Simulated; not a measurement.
# Phonon-limited resistivity of ZnSiW in the AlB2 type, part 2 of 4

How good a conductor is ZnSiW in the AlB2 type when only phonons scatter, and how much computing does the answer need?

DFT PBE, scalar-relativistic, plane waves, PAW; PAW set soft_1.

So far. Step 2 (Rough relaxation): The largest force is now zero by symmetry and the largest stress component 0.33 GPa. Step 3 (Relaxation): The largest force is now zero by symmetry and the largest stress component 0.0040 GPa. The relaxed cell has a = 4.326, c = 2.625 Å (conventional setting).

The structure was built from a prototype and need not be the compound's stable phase.

### 4. Relaxing tightly for phonons

No force is left; the cell is relaxed once more with another smearing and tight thresholds.

Input file input.yaml:

```yaml
crystal:
  lattice:
    - [4.3262182497, 0.0, 0.0]
    - [-2.1631091249, 3.7466149065, 0.0]
    - [0.0, 0.0, 2.6248919388]
  atoms:
    - { symbol: W, position: [0.0, 0.0, 0.0] }
    - { symbol: Si, position: [0.3333333333, 0.6666666667, 0.5] }
    - { symbol: Zn, position: [0.6666666667, 0.3333333333, 0.5] }
kpoints:
  mp_grid: { grid: [9, 9, 12] }
hamiltonian:
  xc: pbe
  pseudopotentials: { kind: paw, paw: { folder: soft_1 } }
scf:
  occupations: { method: methfessel_paxton, width: 0.2 }
output:
  forces: true
  stress: true
  eigenvalues: true
relax:
  adjacent_minimum: "off"
  f_tol: 0.001
  max_steps: 60
  cell: { stress_tol: 0.01 }
```

On the command line:

```
dft run input.yaml --threads 4 --pin off --max-ram 12288MiB --backend cpu --events-out ev --progress --plain --runs-dir out
```

Numbers of over 12 decimals in the logs are rounded to 6 here.

What it wrote:

```text
[the first part of the log is left out]
  E_vxc        = -333.112733  (∫ρ·V_xc dr)
  E_paw        = -10984.491784  (= ΣΔE_a)
  E_vpaw       = -579.897339  (= ΣTr[D̂ρ^β])
  E_aug_tail   = -0.000062  (compensation charges beyond the density's cutoff)
  E_ewald      = -2805.146881
  E_smearing   = -0.004626  (= −TS)
  E_closure    = -0.000000  (closes the sum)
  Σ components = -14339.957004   (vs F -14339.957004, Δ=0.00e0)
[...]
--- Stress (GPa, compression-positive) ---
       -0.007131      -0.000000      -0.000000
       -0.000000      -0.007131      -0.000000
       -0.000000      -0.000000      -0.004422
  P = ⅓ Tr σ = -0.0062 GPa (-0.062 kbar)
--- Band table (eV; the first three rows and the last of 84) ---
[...]
--- Relaxed structure (3 steps of the walk, 3 accepted, 1 SCFs on fresh bases) ---
[...]
cell:  # Å, volume = 42.5475 Å³
    - [4.326659, 2.8870637997066756e-11, 0.0]
    - [-2.163329, 3.746996, 0.0]
    - [0.0, 0.0, 2.624446]
  atoms:
    - { symbol: W, position: [0, 0, 0.0] }
    - { symbol: Si, position: [0.333333, 0.666667, 0.5] }
    - { symbol: Zn, position: [0.666667, 0.333333, 0.5] }
```

Elapsed: 9.7 s, on 4 threads of Arm Neoverse V1, shared host; peak memory 0.43 GiB.

Little changed from the start: no atom moved by 0.005 Å and no cell edge by 0.1 %.

Numbers from this step:

* pressure: -0.006228 GPa

The largest force is now zero by symmetry and the largest stress component 0.0071 GPa, small enough for phonons.

### 5. Phonons: q 2×2×2, k 4×4×6

Before any scattering is computed, the phonons show whether the structure is a minimum.

Input file input.yaml:

```yaml
crystal:
  lattice:
    - [4.3266587281, 0.0, 0.0]
    - [-2.1633293641, 3.746996372, 0.0]
    - [0.0, 0.0, 2.6244460883]
  atoms:
    - { symbol: W, position: [0.0, 0.0, 0.0] }
    - { symbol: Si, position: [0.3333333333, 0.6666666667, 0.5] }
    - { symbol: Zn, position: [0.6666666667, 0.3333333333, 0.5] }
kpoints:
  mp_grid: { grid: [4, 4, 6] }
hamiltonian:
  xc: pbe
  pseudopotentials: { kind: paw, paw: { folder: soft_1 } }
scf:
  occupations: { method: methfessel_paxton, width: 0.2 }
output:
  eigenvalues: true
phonons:
  method: dfpt
  qmesh: [2, 2, 2]
  temperatures: { t_max: 1000, t_step: 50 }
  qpath:
    path:
      - [[0.0, 0.0, 0.0], [0.5, 0.0, 0.0], [0.33333333, 0.33333333, 0.0], [0.0, 0.0, 0.0], [0.0, 0.0, 0.5], [0.5, 0.0, 0.5], [0.33333333, 0.33333333, 0.5], [0.0, 0.0, 0.5]]
      - [[0.5, 0.0, 0.5], [0.5, 0.0, 0.0]]
      - [[0.33333333, 0.33333333, 0.5], [0.33333333, 0.33333333, 0.0]]
    npoints: 10
```

What it wrote:

```text
Warning: phonons: the dynamical matrix that this run interpolates holds no multipole term above the dipole-dipole one, and a site of this crystal is no centre of inversion, so its interpolated transverse optical and acoustic branches and sound speeds can stay off near Gamma, and the density of states and the thermodynamics with them. What a run solves at a wave vector of phonons.qpoints, Gamma apart, where the deck admits one, is free of this, and under fd what a larger phonons.supercell samples
[...]
Crystal: 3 atoms, lattice volume = 42.547 Å³
Basis set: ecut = 420 eV, 855 PW (Γ), exchange–correlation on 60×60×36 points (8 copies of the dense FFT grid, shifted against one another)
Bands: 19, of which v1, the nominal top of the filled ones, is band 15 counted from 1 (14 counted from 0)
Symmetry: 12 space group operations
k-points: 16 of 96 (time reversal used)
[...]
SCF iter   1: F=—  HF=-14340.405616 eV  |F-HF|=—  |Δ(HF+E_count)|=         —  Δρ=5.52e-2  dr2=1.66e0  ethr=3.10e-3  ⟨swp⟩=5.1  Hψ=1583  notcnv=0
[...]
SCF iter  10: F=-14339.960140 eV  HF=-14339.960140 eV  |F-HF|=9.09e-12  |Δ(HF+E_count)|=  9.09e-12  S|Δr|=    0.00e0  Δρ=6.57e-8  dr2=2.02e-12  ethr=1.00e-12  ⟨swp⟩=6.0  Hψ=1410  notcnv=0
SCF 1 converged in 10 iterations: F = -14339.960140 eV  dr2 = 2.02e-12
[...]
SCF iter   1: F=—  HF=-14339.960129 eV  |F-HF|=—  |Δ(HF+E_count)|=         —  Δρ=1.91e-6  dr2=3.32e-9  ethr=5.87e-7  ⟨swp⟩=2.4  Hψ=2300  notcnv=0
eigensolver tolerance schedule: the retry pair's looser diagonalisation over-reported the residual by 53085.67 of it (diagonalisation noise at an unbounded share of the residual, at the tolerance the schedule requests for it); recorded, not acted on — ethr = c·dr2/N_el stays at c = 1.0e-1
[...]
SCF iter   2: F=—  HF=-14339.960140 eV  |F-HF|=—  |Δ(HF+E_count)|=   1.13e-5  S|Δr|=    0.00e0  Δρ=1.87e-6  dr2=3.21e-9  ethr=1.11e-11  ⟨swp⟩=3.4  Hψ=737  notcnv=0
[...]
SCF iter   8: F=-14339.960140 eV  HF=-14339.960140 eV  |F-HF|=7.28e-12  |Δ(HF+E_count)|=  1.27e-11  S|Δr|=    0.00e0  Δρ=9.93e-8  dr2=8.98e-12  ethr=1.00e-12  ⟨swp⟩=1.6  Hψ=768  notcnv=0
SCF 2 converged in 8 iterations: F = -14339.960140 eV  dr2 = 8.98e-12
phonons: the bands overlap, so this run is a metal and interpolates without the dipole-dipole term. If the crystal is really an insulator or semiconductor, its LO-TO splitting is missing
NSCF: frozen V_eff on 16 k-points
[...]
DFPT response loops at q = (0, 0, 0) (fractional): preconditioner auto → Kerker (q_TF=auto, 2.574 Å⁻¹) (partly filled bands, converged f_vac=0.000); β = 1.00, the filter's whole step (`scf.mixing.beta` (0.50) is not read by the response loops under this deck's `scf.mixing.preconditioner`; to damp them name `kerker` or `kerker_dos`, under which they read `scf.mixing.beta`, and type it under 1.00, their step now; both keys bind the ground state too); Broyden in place of MSR1
[...]
SCF converged after 10 iterations
Stability not checked: this state was not tested for a lower state beside it, because cold or Methfessel-Paxton smearing, or corrected tetrahedra, fill the levels in a way that the test cannot read (fill_not_monotonic; see scf.lower_state_search)
Free energy (F): -14339.960140 eV
[...]
Internal energy: -14339.964740 eV  (E = F + TS)
E sigma→0 (E₀):  -14339.961290 eV
Entropy (-TS):   0.004599 eV (1.533 meV/atom)
Fermi energy:    16.247138 eV
Step filling:    the computed levels leave a gap of 0.2004 eV = 1.0 smearing widths at the electron count; against every level under it full and every level over it empty, smearing changes F+E_penalty+E_count by +4.202 meV and its σ→0 estimate by +3.052 meV
[...]
--- Band table (eV; the first three rows and the last of 16) ---
  k-point 0: bands = [... 11 lower, 11.3956, 11.8230, 14.2512, 16.9782, 16.9782, 18.8520, 18.8520, 21.2580]
  k-point 1: bands = [... 11 lower, 12.0087, 13.1005, 14.7612, 15.3212, 15.3212, 19.2362, 20.3037, 20.3037]
  k-point 2: bands = [... 11 lower, 13.3934, 13.3934, 13.7492, 13.7492, 16.0405, 18.9878, 19.1056, 19.1056]
  k-point 15: bands = [... 11 lower, 11.2199, 13.4406, 13.5179, 16.4726, 16.7885, 16.8709, 18.8417, 19.1456]
--- Phonons (Γ-DFPT): 6 representative perturbations + reference (Σ response iterations 20) ---
  ASR residual: 5.432e-5 → 0.000e0 eV/Å²; symmetrization residual: 6.421e-6 eV/Å²
  ASR residual per site (eV/Å²): 5.43e-5 4.25e-5 3.36e-5
  Γ frequencies (cm⁻¹): -53.08 0.00 0.00 0.00 109.32 151.61 151.61 307.39 307.39
--- Phonons (arbitrary-q DFPT): 4 irreducible q on the 2×2×2 mesh ---
  q = [0.0000, 0.0000, 0.0000] (star 1, of the zone-centre solve; hermiticity 1.34e-6, symmetrization 1.46e-10): -53.08 -0.00 0.00 0.00 109.32 151.61 151.61 307.39 307.39
  q = [0.0000, 0.0000, -0.5000] (star 1, 6 solved perturbations in 132 linear systems a pass and spin channel, the states on 28 of 96 k-point pairs; hermiticity 4.76e-7, symmetrization 4.43e-10): -97.84 -97.84 139.08 139.08 175.43 216.02 279.41 279.41 279.69
  q = [0.0000, -0.5000, 0.0000] (star 3, 9 solved perturbations on 28 of 96 k-point pairs; hermiticity 6.44e-7, symmetrization 1.75e-10): 38.81 55.89 67.08 104.20 133.86 154.64 189.62 320.36 323.02
[...]
sum rule: each row above includes the acoustic sum rule's correction from the zone centre's row sums; it moved no ω² by more than (0.64 cm⁻¹)²
  mesh force constants: q→R imaginary residual 9.73e-18; ASR residual 5.432e-5 → 0.000e0 eV/Å²; symmetrization residual 7.105e-15 eV/Å²
  interpolated dispersion: 93 rows × 9 modes
  density of states and harmonic sums: on the 18×18×24 q-mesh, interpolated from the force constants of a 2×2×2 supercell (no non-analytic term)
  largest difference from the sums on the solved wave vectors: F 2.27e-2 eV, S 5.57e-5 and C_V 3.31e-5 eV/K
  zero-point energy: 0.093236 eV/cell   skipped modes (ω ≤ 0): 222, of them read as no rigid motion or as one in doubt: 219 (3.666e-1 modes/cell left out, lowest -97.84 cm⁻¹)   left out of the sums: 4.08e-2 of the cell's modes: C_V's classical limit lies that fraction below 3 k_B per atom; for a crystal, a wire or a layer, F and S can be off by more, and a phonons.interpolated_qmesh denser along its periods is the remedy for the sampling
```

Wall time 24 s (4 threads); peak memory 0.48 GiB.

This step gave:

```
share of imaginary modes in the plain interpolation between solved wavevectors : 0.0414
highest frequency, solved or plainly interpolated                              : 337.2 cm⁻¹
```

Solved on the 2×2×2 mesh alone; all other wavevectors are interpolated. Phonon branches along the path, in cm⁻¹:

```csv
point,branch 1,branch 2,branch 3,branch 4,branch 5,branch 6,branch 7,branch 8,branch 9
Γ,-53,0,0,0,109,152,152,307,307
M,39,56,67,104,134,155,190,320,323
K,45,62,98,102,121,139,213,305,337
Γ,-53,0,0,0,109,152,152,307,307
A,-98,-98,139,139,175,216,279,279,280
L,16,125,126,169,199,217,226,286,287
H,104,104,124,189,200,208,218,266,303
A,-98,-98,139,139,175,216,279,279,280
jump to L,16,125,126,169,199,217,226,286,287
M,39,56,67,104,134,155,190,320,323
jump to H,104,104,124,189,200,208,218,266,303
K,45,62,98,102,121,139,213,305,337
```

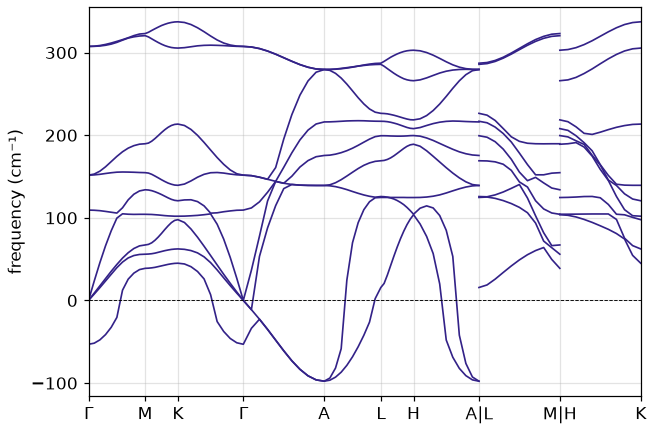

Phonon branches along the path.

Lowest modes at the softest wavevector of the mesh. Modes at q = (0.000, 0.000, 0.500), with each element's share of the kinetic energy (negative means imaginary):

```
mode  frequency (cm⁻¹)  W %  Si %  Zn %
   1             -97.8  100     0     0
   2             -97.8  100     0     0
   3             139.1    0    30    70
   4             139.1    0    30    70
   5             175.4    0    18    82
   6             216.0  100     0     0
```

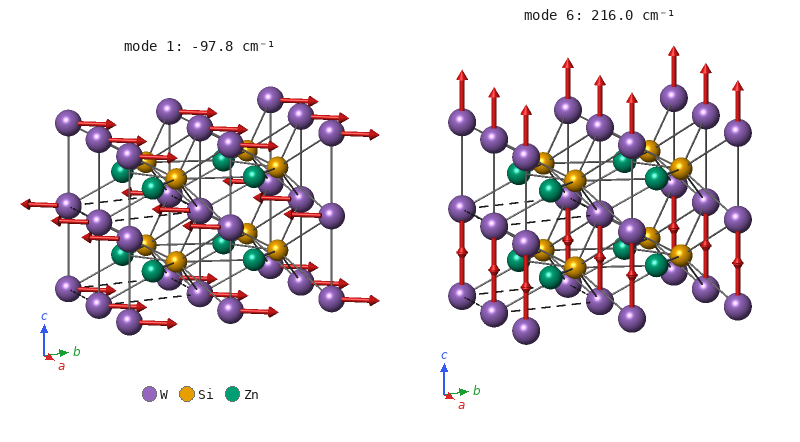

Displacement patterns of modes 1 and 6 at q = (0.000, 0.000, 0.500); arrows are exaggerated. 2×2×2 cells are drawn. Some periodic images of atoms are drawn too.

Among the solved wavevectors the lowest mode, translations apart, is -97.8 cm⁻¹, imaginary.

### 6. Lattice stability: q 3×3×3, k 6×6×9

An imaginary mode on so few k-points may come from the sampling, so the phonons are repeated with another q and k mesh.

input.yaml, as its differences from that of step 5:

```diff
@@ -10,3 +10,3 @@
 kpoints:
-  mp_grid: { grid: [4, 4, 6] }
+  mp_grid: { grid: [6, 6, 9] }
 hamiltonian:
@@ -20,3 +20,3 @@
   method: dfpt
-  qmesh: [2, 2, 2]
+  qmesh: [3, 3, 3]
   temperatures: { t_max: 1000, t_step: 50 }
```

What it wrote:

```text
[...]
Crystal: 3 atoms, lattice volume = 42.547 Å³
Basis set: ecut = 420 eV, 855 PW (Γ), exchange–correlation on 60×60×36 points (8 copies of the dense FFT grid, shifted against one another)
Bands: 19, of which v1, the nominal top of the filled ones, is band 15 counted from 1 (14 counted from 0)
Symmetry: 12 space group operations
k-points: 35 of 324 (time reversal used)
[...]
SCF iter   1: F=—  HF=-14340.437390 eV  |F-HF|=—  |Δ(HF+E_count)|=         —  Δρ=5.69e-2  dr2=1.80e0  ethr=3.10e-3  ⟨swp⟩=5.1  Hψ=3453  notcnv=0
[...]
SCF iter  10: F=-14339.964117 eV  HF=-14339.964117 eV  |F-HF|=5.46e-12  |Δ(HF+E_count)|=  3.64e-12  S|Δr|=    0.00e0  Δρ=7.35e-8  dr2=9.34e-13  ethr=1.00e-12  ⟨swp⟩=5.8  Hψ=3002  notcnv=0
SCF 1 converged in 10 iterations: F = -14339.964117 eV  dr2 = 9.34e-13
[...]
SCF iter   8: F=-14339.964117 eV  HF=-14339.964117 eV  |F-HF|=9.09e-12  |Δ(HF+E_count)|=  1.82e-12  S|Δr|=    0.00e0  Δρ=6.69e-8  dr2=4.29e-12  ethr=1.00e-12  ⟨swp⟩=2.5  Hψ=1400  notcnv=0
SCF 2 converged in 8 iterations: F = -14339.964117 eV  dr2 = 4.29e-12
[...]
SCF converged after 10 iterations
[...]
Free energy (F): -14339.964117 eV
[...]
Internal energy: -14339.966122 eV  (E = F + TS)
E sigma→0 (E₀):  -14339.964618 eV
Entropy (-TS):   0.002004 eV (0.668 meV/atom)
Fermi energy:    16.193233 eV
[...]
--- Band table (eV; the first three rows and the last of 35) ---
  k-point 0: bands = [... 11 lower, 11.3850, 11.8598, 14.2584, 16.9791, 16.9791, 18.8463, 18.8463, 21.2312]
  k-point 1: bands = [... 11 lower, 11.6659, 12.4689, 14.4844, 16.0373, 16.0373, 19.6883, 19.6883, 20.7518]
  k-point 2: bands = [... 11 lower, 12.4389, 13.7730, 14.6381, 14.6381, 15.1249, 18.1366, 20.3748, 20.3748]
  k-point 34: bands = [... 11 lower, 11.6110, 13.5883, 13.7552, 15.9789, 16.9563, 17.3431, 17.9254, 18.7878]
[...]
ASR residual: 7.278e-5 → 0.000e0 eV/Å²; symmetrization residual: 6.043e-6 eV/Å²
  ASR residual per site (eV/Å²): 7.28e-5 4.36e-5 1.73e-6
  Γ frequencies (cm⁻¹): 0.00 0.00 0.00 51.15 110.58 149.10 149.10 294.15 294.15
--- Phonons (arbitrary-q DFPT): 6 irreducible q on the 3×3×3 mesh ---
[...]
interpolated dispersion: 93 rows × 9 modes
[...]
zero-point energy: 0.097845 eV/cell   skipped modes (ω ≤ 0): 3   left out of the sums: 4.29e-5 of the cell's modes: C_V's classical limit lies that fraction below 3 k_B per atom; for a crystal, a wire or a layer, F and S can be off by more, and a phonons.interpolated_qmesh denser along its periods is the remedy for the sampling
```

It took 2 min on 4 threads; peak memory 0.75 GiB.

Numbers from this step:

| Item | Value |
| --- | --- |
| zero point energy | 0.09784 eV/cell |
| share of imaginary modes in the plain interpolation between solved wavevectors | 0 |
| Debye temperature (second moment) | 359 K |

Solved on the 3×3×3 mesh alone; all other wavevectors are interpolated. The phonon branches at the labelled points (cm⁻¹):

| point | branch 1 | branch 2 | branch 3 | branch 4 | branch 5 | branch 6 | branch 7 | branch 8 | branch 9 |
| --- | --- | --- | --- | --- | --- | --- | --- | --- | --- |
| Γ | 0 | 0 | 0 | 51 | 111 | 149 | 149 | 294 | 294 |
| M | 53 | 68 | 75 | 103 | 130 | 154 | 188 | 315 | 322 |
| K | 71 | 73 | 94 | 100 | 120 | 122 | 213 | 301 | 337 |
| Γ | 0 | 0 | 0 | 51 | 111 | 149 | 149 | 294 | 294 |
| A | 84 | 84 | 143 | 143 | 187 | 219 | 261 | 289 | 289 |
| L | 83 | 114 | 130 | 170 | 203 | 224 | 254 | 291 | 294 |
| H | 100 | 102 | 126 | 184 | 202 | 215 | 249 | 286 | 302 |
| A | 84 | 84 | 143 | 143 | 187 | 219 | 261 | 289 | 289 |
| jump to L | 83 | 114 | 130 | 170 | 203 | 224 | 254 | 291 | 294 |
| M | 53 | 68 | 75 | 103 | 130 | 154 | 188 | 315 | 322 |
| jump to H | 100 | 102 | 126 | 184 | 202 | 215 | 249 | 286 | 302 |
| K | 71 | 73 | 94 | 100 | 120 | 122 | 213 | 301 | 337 |

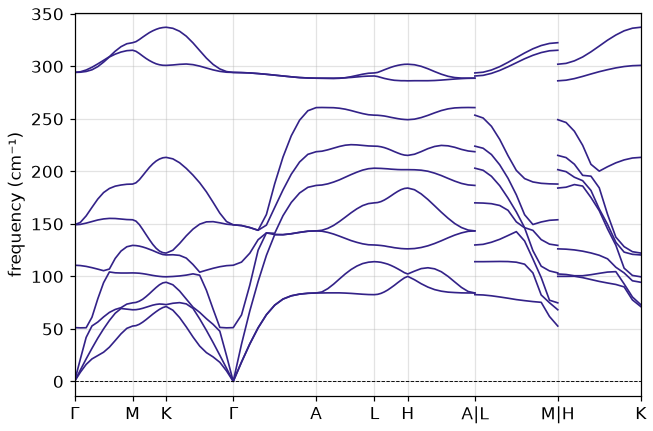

Phonon branches along the path.

Lowest modes at the softest wavevector of the mesh. Modes at q = (0.333, -0.333, 0.000), with each element's share of the kinetic energy:

```csv
mode,frequency (cm⁻¹),W %,Si %,Zn %
1,36.7,82,13,5
2,62.7,75,4,21
3,67.8,9,82,8
4,103.6,9,5,86
5,114.1,93,1,7
6,155.2,23,24,53
```

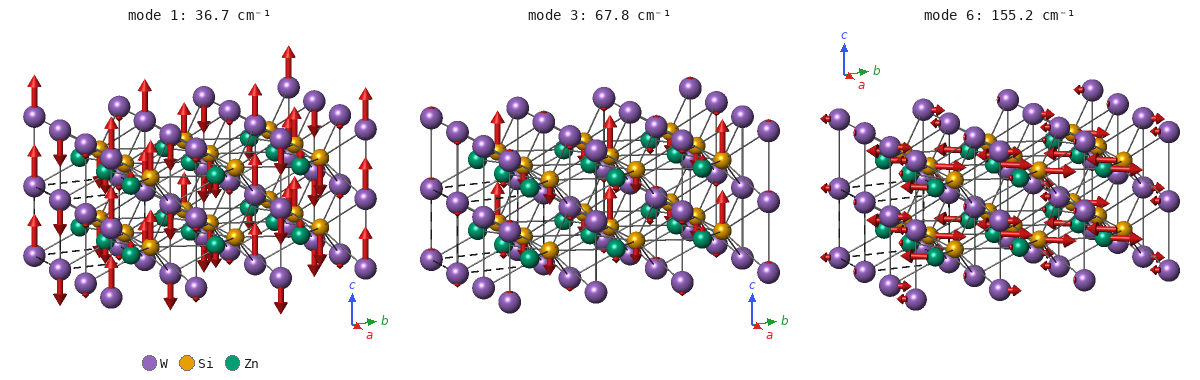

Displacement patterns of modes 1, 3 and 6 at q = (0.333, -0.333, 0.000); arrows are exaggerated. 3×3×2 cells are drawn. Some periodic images of atoms are drawn too.

Among the solved wavevectors the lowest mode, translations apart, is 36.7 cm⁻¹, so these are real on this k mesh. This mesh lacks the wavevector at which the coarser one was unstable.

[end of part 2 of 4]

[Logs are printed without paths, hosts, clocks, repeated set-up lines and the standing remarks that a program may print on its own settings, such as how far it seeks lower states.]

[Hosts, paths, dates, database ids (printed as entryN), source tags and the programs' standing remarks are cut or masked in the printed files.]
